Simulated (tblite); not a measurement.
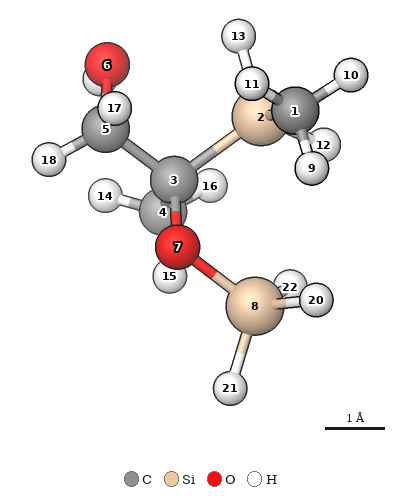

Figure 1. The structure as given in the input (ball-and-stick view, seen at a tilt; atoms are numbered from 1 in the order of the input). Bond lengths as drawn: C–C 1.51 to 1.55 Å, C–H 1.09 to 1.13 Å, C–O 1.39 to 1.40 Å, C–Si 1.85 to 1.87 Å, H–O 0.98 Å, H–Si 1.45 to 1.48 Å and O–Si 1.70 Å.

## C₄H₁₄O₂Si₂: geometry relaxation (part 1 of 2)

The run: geometry relaxation of C₄H₁₄O₂Si₂. Method and program: GFN2-xTB geometry optimisation, gas phase (tblite 0.8.0).

It belongs to a series of runs on one base structure; here: C replaced by Si.

**Input**
```
{"job": {"kind": "relax", "xc": "GFN2-xTB", "basis": "xTB"}, "charge": 0, "multiplicity": 1}
C      1.764500     0.526500     1.763600
Si     0.053200    -0.098200     1.334900
C     -0.126300    -0.382600    -0.484700
C     -1.604700    -0.368900    -0.940800
C      0.470200    -1.749600    -0.736700
O     -0.212000    -2.646700     0.075100
O      0.474600     0.603200    -1.268100
Si    -0.108900     2.178900    -1.000000
H      1.991100     1.488000     1.266700
H      1.750500     0.751000     2.873700
H      2.543300    -0.201000     1.522300
H     -0.943300     0.841200     1.808700
H     -0.083000    -1.402400     2.029300
H     -1.852100    -1.306500    -1.449800
H     -1.775300     0.495400    -1.625300
H     -2.232600    -0.231600    -0.022500
H      1.544400    -1.713400    -0.424600
H      0.346200    -2.066700    -1.798900
H     -1.163900    -2.720700    -0.148600
H      0.842000     3.000300    -0.209800
H     -0.299800     2.880400    -2.282900
H     -1.388200     2.142800    -0.282400
```

The first line tells a small driver script what to run in tblite; the rest is the geometry in Å.

Run on 1 CPU thread, shared host.

Run as:
```bash
OMP_NUM_THREADS=1 python <driver script> task.json out
```

**What the program printed**
```
step      E/eV     max force
  0    -742.84103    2.618
  1    -743.13176    1.241
  2    -743.24570    0.714
  3    -743.29367    0.507
  4    -743.36368    0.499
  5    -743.39998    0.449
  6    -743.44823    0.507
  7    -743.48845    0.496
  8    -743.52359    0.365
  9    -743.54600    0.416
 10    -743.56719    0.375
 11    -743.59241    0.450
 12    -743.62021    0.463
 13    -743.64539    0.351
 14    -743.66329    0.272
 15    -743.67454    0.253
 16    -743.68468    0.226
 17    -743.69501    0.244
 18    -743.70467    0.227
 19    -743.71355    0.241
 20    -743.72184    0.219
 21    -743.72978    0.226
 22    -743.73775    0.233
 23    -743.74598    0.221
 24    -743.75364    0.196
 25    -743.75984    0.189
 26    -743.76541    0.172
 27    -743.77171    0.155
 28    -743.77877    0.186
 29    -743.78502    0.167
 30    -743.78930    0.178
 31    -743.79213    0.148
 32    -743.79439    0.112
 33    -743.79671    0.128
 34    -743.79899    0.121
 35    -743.80086    0.098
 36    -743.80220    0.093
 37    -743.80317    0.083
 38    -743.80395    0.065
 39    -743.80466    0.063
 40    -743.80536    0.077
 41    -743.80604    0.061
 42    -743.80668    0.048
 43    -743.80730    0.055
 44    -743.80798    0.082
 45    -743.80881    0.095
 46    -743.80982    0.084
 47    -743.81107    0.090
 48    -743.81265    0.114
 49    -743.81450    0.149
 50    -743.81664    0.148
 51    -743.81882    0.102
 52    -743.82079    0.095
 53    -743.82236    0.098
 54    -743.82364    0.076
 55    -743.82479    0.084
 56    -743.82606    0.106
 57    -743.82800    0.136
 58    -743.83130    0.154
 59    -743.83538    0.157
 60    -743.83902    0.190
 61    -743.84283    0.162
 62    -743.84655    0.174
 63    -743.85269    0.186
 64    -743.85957    0.181
 65    -743.86525    0.142
 66    -743.86881    0.158
 67    -743.87155    0.232
 68    -743.87661    0.162
 69    -743.88256    0.155
 70    -743.88829    0.156
 71    -743.89259    0.159
 72    -743.89564    0.165
 73    -743.89935    0.148
 74    -743.90269    0.124
 75    -743.90625    0.135
 76    -743.91029    0.157
 77    -743.91491    0.168
 78    -743.92035    0.190
 79    -743.92583    0.224
 80    -743.93184    0.202
 81    -743.93858    0.157
 82    -743.94398    0.171
 83    -743.94977    0.226
 84    -743.95615    0.189
 85    -743.96196    0.158
 86    -743.96673    0.123
 87    -743.96907    0.247
 88    -743.97289    0.136
 89    -743.97533    0.084
 90    -743.97772    0.087
 91    -743.97856    0.088
 92    -743.98036    0.081
 93    -743.98130    0.068
 94    -743.98244    0.065
 95    -743.98323    0.060
 96    -743.98384    0.057
 97    -743.98429    0.048
 98    -743.98469    0.044
 99    -743.98508    0.039
100    -743.98547    0.046
101    -743.98587    0.053
102    -743.98628    0.049
103    -743.98663    0.041
104    -743.98688    0.041
105    -743.98711    0.035
106    -743.98738    0.043
107    -743.98774    0.044
108    -743.98816    0.046
109    -743.98853    0.041
110    -743.98881    0.035
111    -743.98901    0.037
112    -743.98920    0.034
113    -743.98940    0.047
114    -743.98963    0.045
115    -743.98989    0.042
116    -743.99015    0.032
117    -743.99037    0.034
118    -743.99059    0.028
119    -743.99078    0.028
120    -743.99093    0.026
121    -743.99104    0.021
122    -743.99114    0.018
123    -743.99122    0.020
124    -743.99130    0.020
125    -743.99138    0.024
126    -743.99146    0.022
127    -743.99154    0.020
128    -743.99162    0.016
129    -743.99169    0.020
130    -743.99175    0.022
131    -743.99181    0.022
132    -743.99187    0.019
133    -743.99192    0.018
134    -743.99197    0.021
135    -743.99205    0.026
136    -743.99215    0.027
137    -743.99227    0.024
138    -743.99238    0.028
139    -743.99248    0.022
140    -743.99257    0.024
141    -743.99267    0.024
142    -743.99277    0.029
143    -743.99288    0.028
144    -743.99300    0.029
145    -743.99314    0.030
146    -743.99327    0.022
147    -743.99338    0.021
148    -743.99347    0.023
149    -743.99357    0.023
150    -743.99369    0.023
151    -743.99384    0.026
152    -743.99400    0.027
153    -743.99418    0.031
154    -743.99435    0.036
155    -743.99455    0.026
156    -743.99474    0.029
157    -743.99497    0.034
158    -743.99524    0.042
159    -743.99565    0.053
160    -743.99595    0.061
161    -743.99642    0.039
162    -743.99666    0.034
163    -743.99706    0.036
164    -743.99725    0.036
165    -743.99761    0.042
166    -743.99787    0.044
167    -743.99821    0.048
168    -743.99863    0.038
169    -743.99897    0.032
170    -743.99916    0.041
171    -743.99936    0.030
172    -743.99957    0.034
173    -743.99989    0.043
174    -744.00014    0.043
175    -744.00047    0.049
176    -744.00078    0.044
177    -744.00098    0.064
178    -744.00125    0.029
179    -744.00142    0.023
180    -744.00166    0.031
181    -744.00179    0.027
182    -744.00204    0.036
183    -744.00230    0.037
184    -744.00269    0.045
185    -744.00323    0.042
186    -744.00356    0.086
187    -744.00425    0.061
188    -744.00467    0.044
189    -744.00530    0.064
190    -744.00558    0.037
191    -744.00615    0.046
192    -744.00679    0.041
193    -744.00705    0.033
194    -744.00729    0.044
195    -744.00749    0.026
196    -744.00761    0.024
197    -744.00770    0.022
198    -744.00784    0.020
199    -744.00795    0.024
200    -744.00807    0.035
201    -744.00820    0.040
202    -744.00834    0.033
203    -744.00848    0.027
204    -744.00861    0.029
205    -744.00874    0.042
206    -744.00892    0.049
207    -744.00915    0.045
208    -744.00944    0.039
209    -744.00974    0.036
210    -744.01009    0.042
211    -744.01046    0.057
212    -744.01084    0.048
213    -744.01116    0.050
214    -744.01149    0.037
215    -744.01187    0.038
216    -744.01221    0.039
217    -744.01249    0.033
218    -744.01266    0.024
219    -744.01277    0.019
220    -744.01284    0.019
221    -744.01290    0.016
222    -744.01296    0.012
223    -744.01299    0.011
224    -744.01302    0.012
225    -744.01304    0.010
```

**Trajectory as extended XYZ (Å, eV, eV/Å), 10 of the 226 frames kept, from step=0 to step=225**
```
22
Properties=species:S:1:pos:R:3:forces:R:3 step=0 energy=-742.84103
C     1.7645    0.5265    1.7636    0.3360   0.9960   0.9610
Si    0.0532   -0.0982    1.3349    0.2180  -0.6600   1.8650
C    -0.1263   -0.3826   -0.4847   -1.2170   0.1620  -1.3970
C    -1.6047   -0.3689   -0.9408   -0.6890  -0.1010   0.7500
C     0.4702   -1.7496   -0.7367    0.1940   0.0960  -0.7410
O    -0.2120   -2.6467    0.0751   -0.2690  -1.1770   0.4450
O     0.4746    0.6032   -1.2681    0.3140   2.5990   0.0260
Si   -0.1089    2.1789   -1.0000    1.0300  -0.3530  -0.4830
H     1.9911    1.4880    1.2667    0.0200  -0.6250   0.2130
H     1.7505    0.7510    2.8737    0.3440  -0.4110  -1.2430
H     2.5433   -0.2010    1.5223   -0.1370   0.3150   0.2470
H    -0.9433    0.8412    1.8087   -0.3180   0.2160   0.1080
H    -0.0830   -1.4024    2.0293   -0.1490   0.4480   0.0190
H    -1.8521   -1.3065   -1.4498   -0.2490   0.2910   0.0420
H    -1.7753    0.4954   -1.6253   -0.0280  -1.0920   0.4520
H    -2.2326   -0.2316   -0.0225    0.0730  -0.2740  -1.0320
H     1.5444   -1.7134   -0.4246   -0.7960  -0.4290  -0.4070
H     0.3462   -2.0667   -1.7989    0.4890   0.2760   0.2990
H    -1.1639   -2.7207   -0.1486    0.7580   0.2890  -0.0750
H     0.8420    3.0003   -0.2098   -0.1610  -0.3720  -0.1440
H    -0.2998    2.8804   -2.2829    0.0800  -0.4390   0.1090
H    -1.3882    2.1428   -0.2824    0.1580   0.2460  -0.0130
22
Properties=species:S:1:pos:R:3:forces:R:3 step=25 energy=-743.75984
C     1.7143    0.4728    1.8289    0.0010   0.0270   0.0080
Si   -0.0487   -0.1539    1.5424    0.0900   0.0310   0.0820
C    -0.2860   -0.3732   -0.3562   -0.0860   0.0410  -0.0660
C    -1.7487   -0.5180   -0.8114   -0.0990   0.0170   0.0140
C     0.4808   -1.6105   -0.8455    0.0310   0.0360  -0.0260
O     0.0810   -2.7823   -0.1841    0.0340   0.0250   0.0580
O     0.2964    0.7395   -1.0109    0.1290  -0.0740  -0.1160
Si    0.0160    2.3225   -1.0832    0.0640  -0.0500   0.0070
H     1.8983    1.3755    1.2528   -0.0010  -0.0170   0.0130
H     1.8514    0.7192    2.8781    0.1070  -0.0600  -0.0180
H     2.4680   -0.2559    1.5367   -0.0750   0.0130   0.1040
H    -1.0099    0.8783    1.9610   -0.0430  -0.0610  -0.0050
H    -0.2927   -1.4109    2.2460   -0.0830  -0.0390  -0.0160
H    -1.9264   -1.4891   -1.2761   -0.0360   0.0630  -0.0190
H    -1.9543    0.2500   -1.5552   -0.0450  -0.0690   0.0130
H    -2.4575   -0.4019    0.0034    0.0000   0.0450   0.0830
H     1.5472   -1.5061   -0.6538    0.0860   0.0660   0.0720
H     0.3506   -1.6944   -1.9332   -0.0380  -0.0990  -0.0970
H    -0.8827   -2.8351   -0.1975    0.0570  -0.0150  -0.0410
H     1.1201    2.9995   -0.3934   -0.0410   0.0250  -0.0430
H     0.0173    2.6072   -2.5186   -0.0310   0.0330   0.0570
H    -1.2448    2.6861   -0.4311   -0.0230   0.0620  -0.0630
22
Properties=species:S:1:pos:R:3:forces:R:3 step=50 energy=-743.81664
C     1.7190    0.3832    1.8970   -0.0070  -0.0270  -0.0010
Si   -0.0642   -0.1442    1.5286    0.0460   0.0140  -0.0390
C    -0.3227   -0.3318   -0.3804   -0.0300  -0.0220  -0.0200
C    -1.8107   -0.5109   -0.7506    0.0470  -0.0130   0.0490
C     0.4968   -1.5389   -0.8685    0.0070  -0.0090  -0.0420
O     0.2855   -2.7041   -0.1152   -0.0600   0.0180   0.0220
O     0.2113    0.7599   -1.1051   -0.0260  -0.0010   0.0320
Si    0.0168    2.3533   -1.1663    0.0490   0.0120   0.0010
H     1.9946    1.2755    1.3387   -0.0450  -0.0370   0.0380
H     1.8382    0.5959    2.9561    0.0090   0.0230  -0.0320
H     2.4323   -0.3963    1.6404   -0.0520  -0.0170  -0.0070
H    -1.0254    0.8852    1.9541    0.0200   0.0140   0.0070
H    -0.4143   -1.4174    2.1636   -0.0180   0.0340   0.0110
H    -2.0041   -1.5142   -1.1356   -0.0090   0.0920   0.0110
H    -2.0745    0.2112   -1.5251    0.0350  -0.1300   0.0620
H    -2.4633   -0.3450    0.1060    0.0370   0.0050  -0.0490
H     1.5581   -1.3089   -0.7650    0.0260   0.0330   0.0030
H     0.2927   -1.7104   -1.9340   -0.0110  -0.0420  -0.0670
H    -0.6400   -2.9643   -0.1955    0.0300   0.0300   0.0120
H     1.1198    2.9993   -0.4511    0.0090   0.0140   0.0400
H     0.0889    2.6185   -2.5986   -0.0050   0.0210  -0.0370
H    -1.2452    2.8241   -0.5942   -0.0520  -0.0130   0.0060
22
Properties=species:S:1:pos:R:3:forces:R:3 step=75 energy=-743.90625
C     1.7677    0.0527    1.9898   -0.0660  -0.0210  -0.0420
Si   -0.0198   -0.0298    1.3903   -0.1270  -0.0180  -0.0410
C    -0.3164   -0.2627   -0.5079   -0.1070   0.0530   0.0490
C    -1.8098   -0.5678   -0.7079    0.0080   0.0430   0.0370
C     0.5276   -1.4423   -1.0002    0.0050   0.0420   0.0480
O     0.6670   -2.4145    0.0060    0.0380  -0.0550   0.1000
O     0.0513    0.8497   -1.2948   -0.0500  -0.0540  -0.0070
Si   -0.1312    2.4443   -1.1910   -0.0380  -0.0260  -0.0750
H     2.2935    0.8737    1.5114    0.0570  -0.0230   0.0280
H     1.7622    0.2273    3.0616    0.0800   0.0240  -0.0230
H     2.3131   -0.8664    1.8019   -0.0130   0.0170  -0.0390
H    -0.7116    1.2411    1.6635    0.0280   0.0140   0.0560
H    -0.8008   -1.0831    2.0567    0.0530  -0.0250   0.0360
H    -1.9935   -1.6341   -0.5894   -0.0290   0.0070  -0.0390
H    -2.1383   -0.2530   -1.6974    0.0990  -0.0730  -0.0280
H    -2.4149   -0.0469    0.0301   -0.0340   0.0920  -0.0340
H     1.5358   -1.0855   -1.2075    0.0820   0.0250  -0.0340
H     0.1146   -1.8737   -1.9209    0.0080  -0.0230  -0.0270
H    -0.1962   -2.7928    0.2046   -0.0150  -0.0060  -0.0610
H     0.7482    3.0157   -0.1673    0.0210   0.0290   0.0160
H     0.2488    2.8220   -2.5496    0.0170  -0.0200   0.0730
H    -1.5076    2.8455   -0.8830   -0.0180  -0.0020   0.0070
```

Cost: the GFN2-xTB geometry optimisation behind this (22 atoms in its input) took 3.7 s of wall time on one thread of Arm Neoverse N1, with a peak memory of 0.18 GiB. The machine was shared, so the time is rough.
